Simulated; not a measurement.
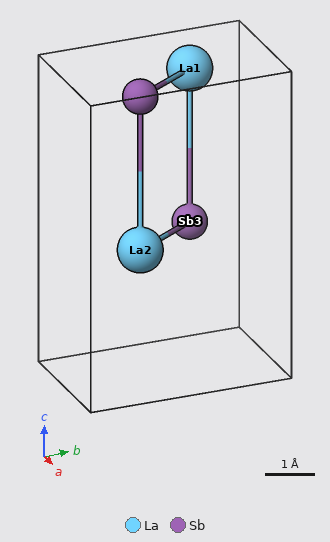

Fig. 1: The input geometry (ball-and-stick view of the cell of the calculation, seen slightly off an axis; atoms are numbered from 1 in the order of the input).

# LaSb: single-point calculation

LaSb (4 atoms in the cell), computed with DFT, LDA, plane waves, PAW.

The structure was built on a prototype by a generator. The run did not end well. The geometry comes from this level: r2SCAN. It belongs to a series of runs on one base structure; here: drawn settings. Figures and captions count atoms from 1; the log counts them from 0 in places.

The input:
```yaml
crystal:
  lattice:
    - [5.5550743771, 0.0, 0.0]
    - [-2.7775371885, 4.8108355305, 0.0]
    - [0.0, 0.0, 6.5014741786]
  atoms:
    - { symbol: La, position: [0.3333333333, 0.6666666667, -0.0624990154] }
    - { symbol: La, position: [0.6666666667, 0.3333333333, 0.4375009846] }
    - { symbol: Sb, position: [0.3333333333, 0.6666666667, 0.4374990154] }
    - { symbol: Sb, position: [0.6666666667, 0.3333333333, 0.9374990154] }
kpoints:
  mp_grid: { grid: [6, 6, 2] }
hamiltonian:
  xc: lda
scf:
  occupations: { method: fermi_dirac, width: 0.02 }
output:
  optics:
    e_range: [0.5, 30]
    de: 0.1
    sigma: 0.25
    scissors: 0
    scheme: fermi_dirac
    drude_damping: 0.02
    bands: { spectra_wanted_up_to: 30 }
```

Launch command:
```bash
dft run input.yaml --threads 4 --pin off --max-ram 3686MiB --backend cpu --events-out ev --progress --plain --runs-dir out
```

Log:
```
Warning: the atoms were moved onto the symmetric positions of the space group found under crystal.symmetry.tolerance 1.0e-5 (fractional; no operation is sought that the atoms, as they stand in a round, miss by more than twice it, and no atom is moved by as much as it), and the run uses the moved positions. Before a round's move an operation carried an atom to 1.28e-5 Å from where it should land, the largest such distance. Atom 0 (counting from 0) moved farthest, by 6.40e-6 Å; the longest move in fractions of the cell, of whichever atom, is 0.09 of the tolerance, in 1 round. To run the atoms as typed, lower crystal.symmetry.tolerance until the operations that they miss are no longer found, or set crystal.symmetry.detect: false (a key that needs symmetry detection or time reversal refuses this as the deck is read). The positions used, in the order of the run's atom list: position: [0.3333333333333333, 0.6666666666666666, -0.06249999999999998]; position: [0.6666666666666666, 0.3333333333333333, 0.4375]; position: [0.3333333333333333, 0.6666666666666666, 0.4375]; position: [0.6666666666666666, 0.3333333333333333, 0.9375]; The lattice was moved too: crystal.lattice keeps the space group found at crystal.symmetry.tolerance 1.0e-5 only nearly: the operation that it misses by the most changes a squared length by the fraction 2.08e-11. The run uses the lattice that is a stretch of the typed one, with no rotation, onto the one that keeps every operation to a double's rounding (on a very oblique basis the stretch itself rounds by more); the deck's lattice vector that moved farthest moved by 3.10e-11 Å. To run the lattice as typed, set crystal.symmetry.detect: false, as for the atoms. crystal.lattice made exact, in Å and degrees: [[5.5550743771111915, -2.8867616276060214e-11, 0.0], [-2.7775371885305957, 4.810835530504742, 0.0], [0.0, 0.0, 6.5014741786]]. Pasted over the deck's crystal.lattice, beside positions in fractional coordinates, it runs the same cell (given as lengths and angles, that cell in the form's own orientation, a rigid turn of the misfit's size from the one run here, for which a checkpoint.post_process_only pass over this run's state can be refused: where this run relaxes nothing, give such a pass this deck's own crystal.lattice, as typed; behind a relaxation, as crystal.lattice, the state's own cell, identity.cell in its checkpoint.json), and a matrix so pasted ends this notice, except on a very skew basis of the lattice, where the rounding of the pasted numbers themselves can read as a misfit: the cell is then moved again, and that move is told again. The lattice as run is in this notice's lattice.as_run_ang field (Run.prep()["deck_notices"] in Python, the deck_notice line of an events file, deck_notices of dft run --dry-run=json, or deck_notices in record.json in the deck's checkpoint.write directory).
Engine: dft, aarch64-unknown-linux-gnu
Pseudopotentials: kind: paw
Pseudopotential: La, paw, valence charge 11, recommended cutoff 420 eV (normal), La.paw
Pseudopotential: Sb, paw, valence charge 15, recommended cutoff 420 eV (normal), Sb.paw
Functional definition: SPW92
  exchange = slater_x
  correlation = pw_c
Crystal: 4 atoms, lattice volume = 173.749 Å³
Basis set: ecut = 420 eV, 3405 PW (Γ)
Bands: 32, of which v1, the nominal top of the filled ones, is band 26 counted from 1 (25 counted from 0)
Symmetry: 24 space group operations
Space group: P63/mmc (ITA 194), of the structure as read, at distance tolerance 5.6e-5 Å
k-points: 14 of 72
Non-local potential: La, projectors of the file, l = 0: 3, l = 1: 2, l = 2: 2, l = 3: 3
Non-local potential: Sb, projectors of the file, l = 0: 2, l = 1: 2, l = 2: 2, l = 3: 2
PAW form: soft (Blöchl's): semilocal exchange-correlation on the pseudo side does not see the compensation charge
PAW frozen core: La, regenerated for the run's functional, and the local potential with it (the file was generated under x = pbe(κ = 0.804, μ = 0.2195149727645171), c = pbe(β = 0.06672455060314922))
PAW frozen core: Sb, regenerated for the run's functional, and the local potential with it (the file was generated under x = pbe(κ = 0.804, μ = 0.2195149727645171), c = pbe(β = 0.06672455060314922))
PAW one-centre angular grid: La, 590 points (default); XC on 64 Gauss nodes
PAW one-centre angular grid: Sb, 590 points (default); XC on 64 Gauss nodes
Initial density: superposition of atomic densities (neutral atoms: chi_scale 0, normalization atom), corrected by the library's trained network
Initial wavefunctions: pseudopotential atomic-orbital guess
Functional: x = slater, c = lda
SCF iter   1: F=—  HF=-24827.447491 eV  |F-HF|=—  |Δ(HF+E_count)|=         —  Δρ=5.15e-3  dr2=2.49e-2  ethr=1.77e-3  ⟨swp⟩=7.4  Hψ=2125  notcnv=0
preconditioner: auto → Resta (q_TF=auto, 2.231 Å⁻¹)  ε∞=7.4  [insulator: Δε(μ)=0.276 eV  Ē_g=4.469 eV  σ=0.020 eV  W_gap=0.61  n_scr=22 (ndim 8)  ℏωp=11.3 eV  f_vac=0.119  D(μ)=0.90/eV (n_scr^D=0)  ε∞_Penn≈7.4]
SCF iter   2: F=—  HF=-24827.442261 eV  |F-HF|=—  |Δ(HF+E_count)|=   5.23e-3  Δρ=2.58e-3  dr2=8.24e-3  ethr=4.78e-5  ⟨swp⟩=5.0  Hψ=1127  notcnv=0  defer=11
SCF iter   3: F=—  HF=-24827.440862 eV  |F-HF|=—  |Δ(HF+E_count)|=   1.40e-3  Δρ=4.61e-4  dr2=8.90e-4  ethr=1.59e-5  ⟨swp⟩=4.2  Hψ=916  notcnv=0  defer=11
SCF iter   4: F=—  HF=-24827.440829 eV  |F-HF|=—  |Δ(HF+E_count)|=   3.36e-5  Δρ=1.39e-4  dr2=1.22e-4  ethr=1.71e-6  ⟨swp⟩=2.7  Hψ=687  notcnv=0  defer=11
SCF iter   5: F=—  HF=-24827.440838 eV  |F-HF|=—  |Δ(HF+E_count)|=   9.90e-6  Δρ=7.40e-5  dr2=1.50e-5  ethr=2.34e-7  ⟨swp⟩=2.3  Hψ=791  notcnv=0  defer=11
SCF iter   6: F=—  HF=-24827.440839 eV  |F-HF|=—  |Δ(HF+E_count)|=   4.38e-7  Δρ=2.11e-5  dr2=1.05e-6  ethr=2.89e-8  ⟨swp⟩=2.0  Hψ=770  notcnv=0  defer=11
SCF iter   7: F=—  HF=-24827.440858 eV  |F-HF|=—  |Δ(HF+E_count)|=   1.94e-5  Δρ=5.06e-6  dr2=3.97e-8  ethr=2.02e-9  ⟨swp⟩=2.3  Hψ=794  notcnv=0  defer=10
SCF iter   8: F=—  HF=-24827.440858 eV  |F-HF|=—  |Δ(HF+E_count)|=   9.43e-9  Δρ=1.30e-6  dr2=3.68e-9  ethr=7.63e-11  ⟨swp⟩=3.1  Hψ=1056  notcnv=0  defer=10
SCF iter   9: F=—  HF=-24827.440858 eV  |F-HF|=—  |Δ(HF+E_count)|=  3.67e-10  Δρ=3.82e-7  dr2=1.55e-10  ethr=7.08e-12  ⟨swp⟩=2.7  Hψ=838  notcnv=0  defer=10
SCF iter  10: F=-24827.440858 eV  HF=-24827.440858 eV  |F-HF|=1.46e-11  |Δ(HF+E_count)|=  7.28e-12  Δρ=5.06e-8  dr2=4.90e-12  ethr=1.00e-12  ⟨swp⟩=9.1  Hψ=1963  notcnv=0
SCF 1 converged in 10 iterations: F = -24827.440858 eV  dr2 = 4.90e-12
  greatest PAW one-centre occupation: 0.997 electrons in one spin orbital (limit 2), on the Sb atom at site 3 (counted from 0), in its partial waves of l = 2
```

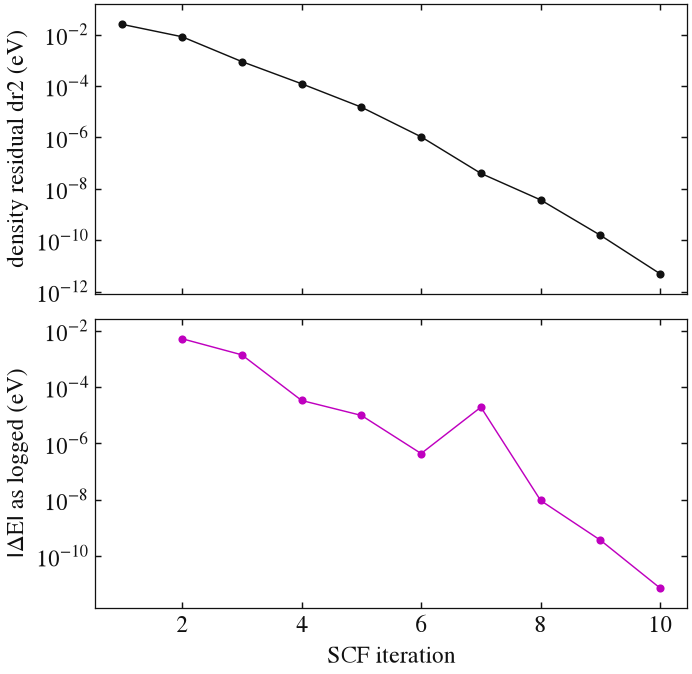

Fig. 2: Convergence of the self-consistent field: density residual dr2 and size of the energy change against the SCF iteration. The run ended after 10 iterations.

```
NSCF: frozen V_eff on 14 k-points
Optics k sum: 0 of 14 k-points
Optics k sum: 1 of 14 k-points
Optics k sum: 2 of 14 k-points
Optics k sum: 3 of 14 k-points
Optics k sum: 4 of 14 k-points
Optics k sum: 5 of 14 k-points
Optics k sum: 6 of 14 k-points
Optics k sum: 7 of 14 k-points
Optics k sum: 8 of 14 k-points
Optics k sum: 9 of 14 k-points
Optics k sum: 10 of 14 k-points
Optics k sum: 11 of 14 k-points
Optics k sum: 12 of 14 k-points
Optics k sum: 13 of 14 k-points
Optics k sum: 14 of 14 k-points
Optics k sum: 0 of 14 k-points
Optics k sum: 1 of 14 k-points
Optics k sum: 2 of 14 k-points
Optics k sum: 3 of 14 k-points
Optics k sum: 4 of 14 k-points
Optics k sum: 5 of 14 k-points
Optics k sum: 6 of 14 k-points
Optics k sum: 7 of 14 k-points
Optics k sum: 8 of 14 k-points
Optics k sum: 9 of 14 k-points
Optics k sum: 10 of 14 k-points
Optics k sum: 11 of 14 k-points
Optics k sum: 12 of 14 k-points
Optics k sum: 13 of 14 k-points
Optics k sum: 14 of 14 k-points
Optics k sum: 0 of 14 k-points
Optics k sum: 1 of 14 k-points
Optics k sum: 2 of 14 k-points
Optics k sum: 3 of 14 k-points
Optics k sum: 4 of 14 k-points
Optics k sum: 5 of 14 k-points
Optics k sum: 6 of 14 k-points
Optics k sum: 7 of 14 k-points
Optics k sum: 8 of 14 k-points
Optics k sum: 9 of 14 k-points
Optics k sum: 10 of 14 k-points
Optics k sum: 11 of 14 k-points
Optics k sum: 12 of 14 k-points
Optics k sum: 13 of 14 k-points
Optics k sum: 14 of 14 k-points
Optics k sum: 0 of 14 k-points
```

What the run reported:

- outcome: stopped at the time limit
- space group (tolerance 0.01 Å): P6₃/mmc (194)
- hardware: 4 threads of Arm Neoverse V2, 24 GiB of memory available, shared host
- wall time: 2.1 min (CPU time 7.4 min)
- peak memory: 1.5 GiB

What went wrong:

Settings chosen away from the usual ones: drawn settings. The run was cut off by its time limit, so the output is incomplete. Warnings of the run: the structure was made exactly symmetric.
